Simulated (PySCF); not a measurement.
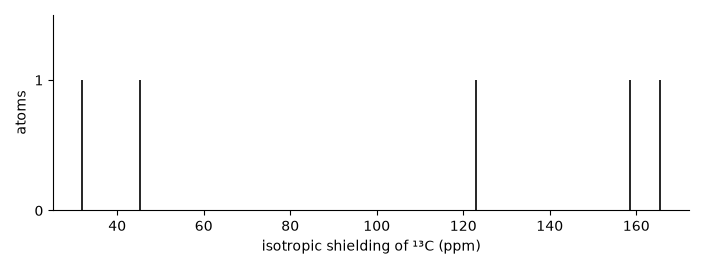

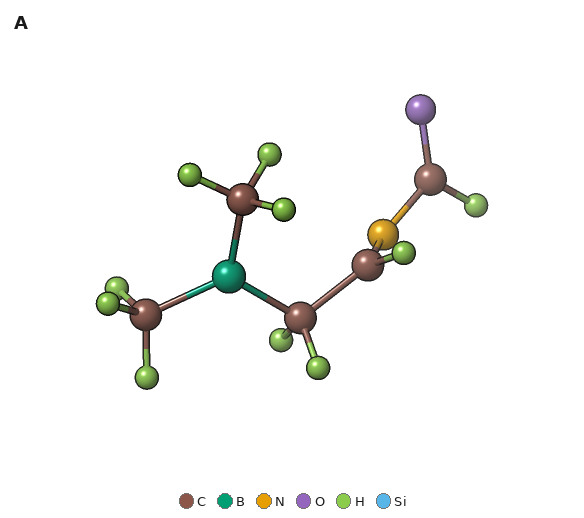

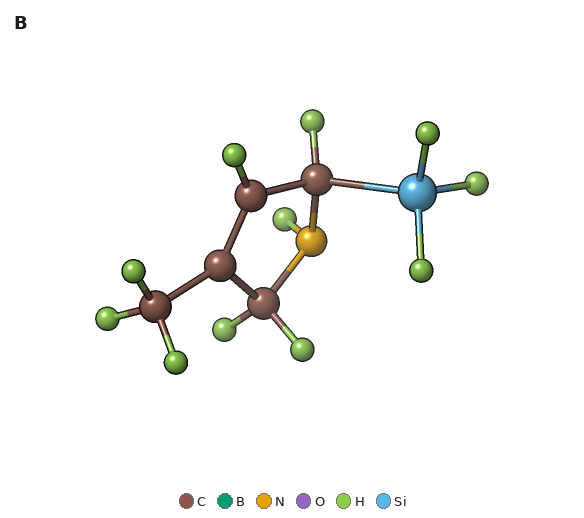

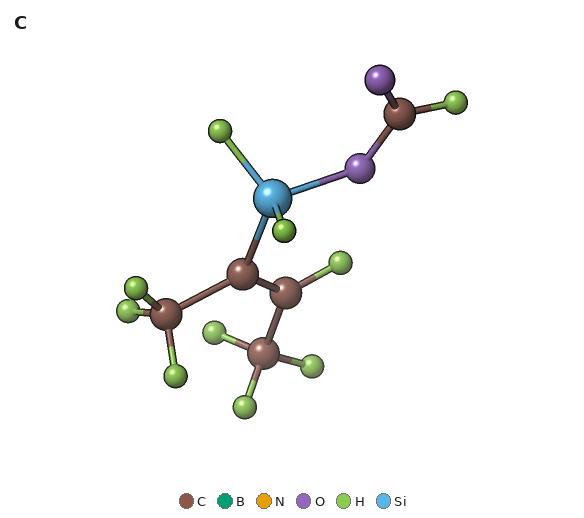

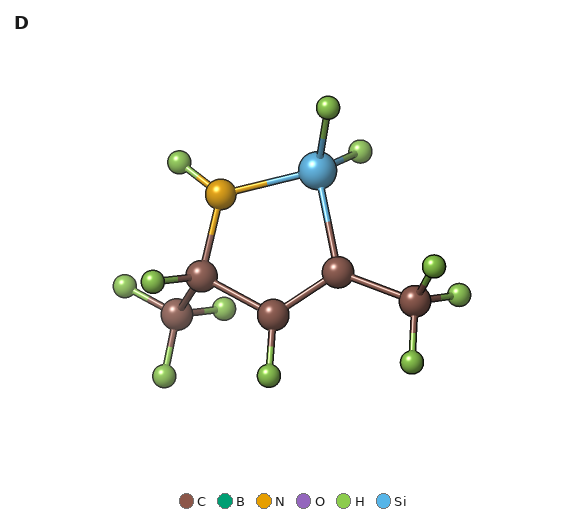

The sticks are computed shieldings of one of the molecules, for one fixed geometry (GFN2-xTB) with near-equal lines merged to their mean. Low shielding means a high chemical shift. Method: GIAO PBE0/pcSseg-1 NMR shielding, non-relativistic, gas phase (PySCF 2.14.0).

**Which molecule gives this pattern?**

D, `CC1=C[C@H](C)N[SiH2]1`. Its 5 C atoms give lines at 31.9, 45.3, 123.0, 158.6, 165.5 ppm.

The geometry is semi-empirical. Around B, Si such bond lengths and angles can be off by a tenth of an ångström or more and by several degrees, and values that hang on the shape move with them.

Run times: 4 timed runs behind this (PBE0/pcSseg-1 NMR shielding; inputs of 18 atoms) needed 23 to 39 s of wall time each, on one thread of Arm Neoverse V1 or Arm Neoverse V2. The hosts were shared with other jobs.
